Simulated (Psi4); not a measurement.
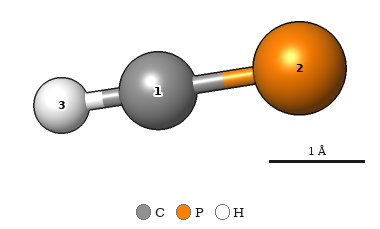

Fig. 1: The structure as given in the input (ball-and-stick view, seen at a tilt; atoms are numbered from 1 in the order of the input).

# Single-point calculation of CHP

CHP (methylidynephosphane), SMILES C#P, computed with CCSD(T)/STO-3G, RHF (Psi4 1.11).

The geometry comes from this level: GFN2-xTB.

Input file (job.inp)
```
memory 1600 mb

molecule {
  0 1
  C     -0.25908145     0.11308121    -0.12555340
  P      2.17171106    -0.96882479     1.08509964
  H     -1.91262961     0.85574358    -0.95954623
  units bohr
  symmetry c1
}

set {
  reference       rhf
  puream          true
  e_convergence   1e-09
  d_convergence   1e-08
  scf_type        pk
  num_frozen_docc 6
}

result, w = energy("ccsd(t)/STO-3G", return_wfn=True)
```

Run on 1 thread of Intel Xeon (Granite Rapids), 128 GiB of memory available, shared host.

Launched with:
```bash
psi4 job.inp job.out -n 1
```

Output
```
Psi4 1.11 release

   => Loading Basis Set <=

    Name: STO-3G
    Role: ORBITAL
    Keyword: BASIS

         ---------------------------------------------------------
                                   SCF
                              RHF Reference
                        1 Threads,   1525 MiB Core
         ---------------------------------------------------------

  ==> Geometry <==

    Molecular point group: c1
    Full point group: Cs

    Geometry (in Bohr), charge = 0, multiplicity = 1:

       Center              X                  Y                   Z               Mass
    ------------   -----------------  -----------------  -----------------  -----------------
         C            1.103687261956     1.683350042842     0.000000000000    12.000000000000
         P           -0.499393803165    -0.761048595150    -0.000000000000    30.973761998420
         H            2.206591013452     3.346153780113     0.000000000000     1.007825032230

  Running in c1 symmetry.

  Rotational constants: A = 695311.37740  B =      0.66536  C =      0.66536 [cm^-1]
  Rotational constants: A = 20844910690.54705  B =  19946.86069  C =  19946.84160 [MHz]
  Nuclear repulsion =   36.845191639399886

  Charge       = 0
  Multiplicity = 1
  Electrons    = 22
  Nalpha       = 11
  Nbeta        = 11

  ==> Algorithm <==

  SCF Algorithm Type is PK.
  DIIS enabled.
  MOM disabled.
  Fractional occupation disabled.
  Guess Type is SAD.
  Energy threshold   = 1.00e-09
  Density threshold  = 1.00e-08
  Integral threshold = 1.00e-12

  ==> Primary Basis <==

  Basis Set: STO-3G
    Blend: STO-3G
    Number of shells: 9
    Number of basis functions: 15
    Number of Cartesian functions: 15
    Spherical Harmonics?: true
    Max angular momentum: 1

  ==> Integral Setup <==

  Using in-core PK algorithm.
   Calculation information:
      Number of atoms:                   3
      Number of AO shells:               9
      Number of primitives:             27
      Number of atomic orbitals:        15
      Number of basis functions:        15

      Integral cutoff                 1.00e-12
      Number of threads:                 1

  Performing in-core PK
  Using 14520 doubles for integral storage.
  We computed 990 shell quartets total.
  Whereas there are 1035 unique shell quartets.

  ==> DiskJK: Disk-Based J/K Matrices <==

    J tasked:                  Yes
    K tasked:                  Yes
    wK tasked:                  No
    Memory [MiB]:             1144
    Schwarz Cutoff:          1E-12

  Minimum eigenvalue in the overlap matrix is 2.2470610617E-01.
  Reciprocal condition number of the overlap matrix is 1.1658870231E-01.
    Using symmetric orthogonalization.

  ==> Pre-Iterations <==

  SCF Guess: Superposition of Atomic Densities via on-the-fly atomic UHF (no occupation information).

   -------------------------
    Irrep   Nso     Nmo
   -------------------------
     A         15      15
   -------------------------
    Total      15      15
   -------------------------

  ==> Iterations <==

                        Total Energy        Delta E     RMS |[F,P]|

   @RHF iter SAD:  -373.44820989233233   -3.73448e+02   0.00000e+00
   @RHF iter   1:  -374.78754594702167   -1.33934e+00   4.65071e-03 ADIIS/DIIS
   @RHF iter   2:  -374.78890312641272   -1.35718e-03   3.60354e-03 ADIIS/DIIS
   @RHF iter   3:  -374.79094238544843   -2.03926e-03   1.37442e-03 ADIIS/DIIS
   @RHF iter   4:  -374.79125700611559   -3.14621e-04   2.11515e-04 ADIIS/DIIS
   @RHF iter   5:  -374.79126709827176   -1.00922e-05   1.54835e-05 DIIS
   @RHF iter   6:  -374.79126714132701   -4.30553e-08   7.36198e-07 DIIS
   @RHF iter   7:  -374.79126714145593   -1.28921e-10   9.50481e-08 DIIS
   @RHF iter   8:  -374.79126714146014   -4.20641e-12   3.15834e-08 DIIS
   @RHF iter   9:  -374.79126714146048   -3.41061e-13   6.45356e-09 DIIS
  Energy and wave function converged.

  ==> Post-Iterations <==

    Orbital Energies [Eh]
    ---------------------

    Doubly Occupied:

       1A    -78.851567     2A    -10.928018     3A     -7.183975
       4A     -5.005879     5A     -5.005217     6A     -5.005217
       7A     -0.862702     8A     -0.633290     9A     -0.371385
      10A     -0.261714    11A     -0.261714

    Virtual:

      12A      0.294017    13A      0.294021    14A      0.591051
      15A      0.972735

    Final Occupation by Irrep:
              A
    DOCC [    11 ]
    NA   [    11 ]
    NB   [    11 ]

  @RHF Final Energy:  -374.79126714146048

   => Energetics <=

    Nuclear Repulsion Energy =             36.8451916393998857
    One-Electron Energy =                -594.5315613175705494
    Two-Electron Energy =                 182.8951025367102261
    Total Energy =                       -374.7912671414604233

Computation Completed

Properties will be evaluated at   0.000000,   0.000000,   0.000000 [a0]

Properties computed using the SCF density matrix

 Multipole Moments:

 ------------------------------------------------------------------------------------
     Multipole            Electronic (a.u.)      Nuclear  (a.u.)        Total (a.u.)
 ------------------------------------------------------------------------------------

 L = 1.  Multiply by 2.5417464519 to convert [e a0] to [Debye]
 Dipole X            :         -1.3147496            1.3378075            0.0230580
 Dipole Y            :         -1.9985493            2.0305251            0.0319758
 Dipole Z            :          0.0000000            0.0000000            0.0000000
 Magnitude           :                                                    0.0394223

 ------------------------------------------------------------------------------------

	total time  =          0 seconds =       0.00 minutes
 MINTS: Wrapper to libmints.

   Calculation information:
      Number of threads:                 1
      Number of atoms:                   3
      Number of AO shells:               9
      Number of SO shells:               9
      Number of primitives:             27
      Number of atomic orbitals:        15
      Number of basis functions:        15

      Number of irreps:                  1
      Integral cutoff                 1.00e-12
      Number of functions per irrep: [  15 ]

 OEINTS: Overlap, kinetic, potential, dipole, and quadrupole integrals
         stored in file 35.

      Computing two-electron integrals...done
      Computed 3722 non-zero two-electron integrals.
        Stored in file 33.

	Wfn Parameters:
	--------------------
	Wavefunction         = CCSD_T
	Number of irreps     = 1
	Number of MOs        = 15
	Number of active MOs = 9
	AO-Basis             = NONE
	Semicanonical        = false
	Reference            = RHF
	Print Level          = 1

	IRREP	# MOs	# FZDC	# DOCC	# SOCC	# VIRT	# FZVR
	-----	-----	------	------	------	------	------
	 A	   15	    6	    5	    0	    4	    0
	Transforming integrals...
	IWL integrals will be deleted.
	(OO|OO)...
	Presorting SO-basis two-electron integrals.
	Sorting File: SO Ints (nn|nn) nbuckets = 1
	Constructing frozen core operators
	Starting first half-transformation.
	Sorting half-transformed integrals.
	First half integral transformation complete.
	Starting second half-transformation.
	Two-electron integral transformation complete.
	(OO|OV)...
	Starting second half-transformation.
	Two-electron integral transformation complete.
	(OO|VV)...
	Starting second half-transformation.
	Two-electron integral transformation complete.
	(OV|OO)...
	Starting first half-transformation.
	Sorting half-transformed integrals.
	First half integral transformation complete.
	Starting second half-transformation.
	Two-electron integral transformation complete.
	(OV|OV)...
	Starting second half-transformation.
	Two-electron integral transformation complete.
	(OV|VV)...
	Starting second half-transformation.
	Two-electron integral transformation complete.
	(VV|OO)...
	Starting first half-transformation.
	Sorting half-transformed integrals.
	First half integral transformation complete.
	Starting second half-transformation.
	Two-electron integral transformation complete.
	(VV|OV)...
	Starting second half-transformation.
	Two-electron integral transformation complete.
	(VV|VV)...
	Starting second half-transformation.
	Two-electron integral transformation complete.
	Frozen core energy     =   -389.68455552000069

	Size of irrep 0 of <ab|cd> integrals:      0.000 (MW) /      0.002 (MB)
	Total:                                     0.000 (MW) /      0.002 (MB)

	Size of irrep 0 of <ia|bc> integrals:      0.000 (MW) /      0.003 (MB)
	Total:                                     0.000 (MW) /      0.003 (MB)

	Size of irrep 0 of tijab amplitudes:       0.000 (MW) /      0.003 (MB)
	Total:                                     0.000 (MW) /      0.003 (MB)

	Nuclear Rep. energy          =     36.84519163939989
	SCF energy                   =   -374.79126714146048
	One-electron energy          =    -39.12219831156539
	Two-electron energy          =     17.17029505070541
	Reference energy             =   -374.79126714146076

	total time  =          0 seconds =       0.00 minutes
            **************************
            *                        *
            *        CCENERGY        *
            *                        *
            **************************

    Nuclear Rep. energy (wfn)     =   36.845191639399886
    SCF energy          (wfn)     = -374.791267141460480
    Reference energy    (file100) = -374.791267141460764

    Input parameters:
    -----------------
    Wave function   =     CCSD_T
    Reference wfn   =     RHF
    Brueckner       =     No
    Memory (Mbytes) =     1600.0
    Maxiter         =     50
    R_Convergence   =     1.0e-07
    E_Convergence   =     1.0e-09
    Restart         =     Yes
    DIIS            =     Yes
    AO Basis        =     NONE
    ABCD            =     NEW
    Cache Level     =     2
    Cache Type      =     LOW
    Print Level     =     1
    Num. of threads =     1
    # Amps to Print =     10
    Print MP2 Amps? =     No
    Analyze T2 Amps =     No
    Print Pair Ener =     No
    Local CC        =     No
    SCS-MP2         =     False
    SCSN-MP2        =     False
    SCS-CCSD        =     False

MP2 correlation energy -0.1669708319498354
                Solving CC Amplitude Equations
                ------------------------------
  Iter             Energy              RMS        T1Diag      D1Diag    New D1Diag    D2Diag
  ----     ---------------------    ---------   ----------  ----------  ----------   --------
     0        -0.166970831949835    0.000e+00    0.000000    0.000000    0.000000    0.194955
     1        -0.152984263252748    5.144e-02    0.004079    0.012719    0.012719    0.192197
     2        -0.160135733238670    3.295e-02    0.004031    0.012488    0.012488    0.207769
     3        -0.166074114322744    2.021e-02    0.004543    0.013865    0.013865    0.231511
     4        -0.167535127259130    6.001e-03    0.004389    0.013449    0.013449    0.239443
     5        -0.167553619249466    8.906e-04    0.004389    0.013450    0.013450    0.240038
     6        -0.167536865792780    2.703e-04    0.004374    0.013410    0.013410    0.240018
     7        -0.167553283449763    7.210e-05    0.004371    0.013398    0.013398    0.240066
     8        -0.167550623280434    1.266e-05    0.004370    0.013397    0.013397    0.240056
     9        -0.167550591490965    2.965e-06    0.004371    0.013397    0.013397    0.240056
    10        -0.167550740303433    9.184e-07    0.004371    0.013397    0.013397    0.240057
    11        -0.167550680263949    2.508e-07    0.004371    0.013397    0.013397    0.240057
    12        -0.167550685306173    5.313e-08    0.004371    0.013397    0.013397    0.240057
    13        -0.167550685993796    1.204e-08    0.004371    0.013397    0.013397    0.240057
    14        -0.167550685942407    1.780e-09    0.004371    0.013397    0.013397    0.240057

    Iterations converged.

    Largest TIA Amplitudes:
              0   2        -0.0099232770
              1   2         0.0061009555
              2   2         0.0050363812
              0   3        -0.0039911163
              1   3         0.0030195842
              3   1         0.0014021210
              4   0         0.0013980743
              2   3        -0.0009696394
              0   0         0.0001746771
              2   0         0.0001221087

    Largest TIjAb Amplitudes:
      4   4   0   0        -0.1875833129
      3   3   1   1        -0.1875830690
      3   4   1   0        -0.1027919511
      4   3   0   1        -0.1027919511
      3   4   0   1        -0.0640747553
      4   3   1   0        -0.0640747553
      1   1   2   2        -0.0428703201
      0   3   2   1        -0.0367901093
      3   0   1   2        -0.0367901093
      0   4   2   0        -0.0367891635

    SCF energy       (wfn)                    = -374.791267141460480
    Reference energy (file100)                = -374.791267141460764

    Opposite-spin MP2 correlation energy      =   -0.126420485756370
    Same-spin MP2 correlation energy          =   -0.040550346193466
    Singles MP2 correlation energy            =   -0.000000000000000
    MP2 correlation energy                    =   -0.166970831949835
      * MP2 total energy                      = -374.958237973410576

    Opposite-spin CCSD correlation energy     =   -0.148146964723971
    Same-spin CCSD correlation energy         =   -0.019403721218437
    Singles CCSD correlation energy           =    0.000000000000000
    CCSD correlation energy                   =   -0.167550685942407
      * CCSD total energy                     = -374.958817827403152

            **************************
            *                        *
            *        CCTRIPLES       *
            *                        *
            **************************

    Wave function   =    CCSD_T
    Reference wfn   =      RHF

    Nuclear Rep. energy (wfn)                =   36.845191639399886
    SCF energy          (wfn)                = -374.791267141460480
    Reference energy    (file100)            = -374.791267141460764
    CCSD energy         (file100)            =   -0.167550685942407
    Total CCSD energy   (file100)            = -374.958817827403152

    Number of ijk index combinations:               35
    Approx. words needed per explicit thread:             256
    Number of threads for explicit ijk threading:    1

    MKL num_threads set to 1 for explicit threading.

    (T) energy                                =   -0.001325124683086
      * CCSD(T) total energy                  = -374.960142952086244

    Psi4 run time: 0:00:00.66
```

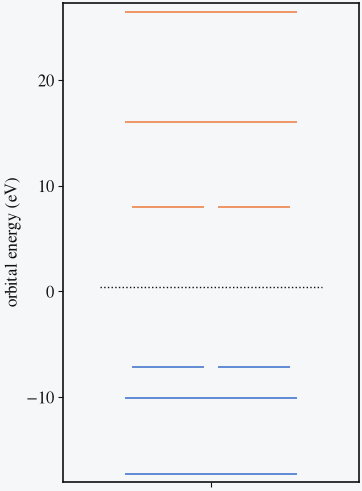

Fig. 2: Orbital energies near the frontier (SCF reference); the dotted line parts filled from empty levels, and levels within 0.02 eV of each other stand side by side. Highest filled −7.12 eV, lowest empty 8.00 eV, 15.12 eV apart.

Results in brief

- outcome: converged
- total energy: −374.960143 hartree
- SCF energy: −374.791267 hartree
- MP2 energy: −374.958238 hartree
- CCSD energy: −374.958818 hartree
- correlation energy: −0.168876 hartree
- (T) correction: −0.001325 hartree
- basis functions: 15
- T1 diagnostic: 0.004
- HOMO of the SCF reference: −7.12 eV
- LUMO of the SCF reference: 8.00 eV
- wall time: 1.4 s
- peak memory: 0.18 GiB
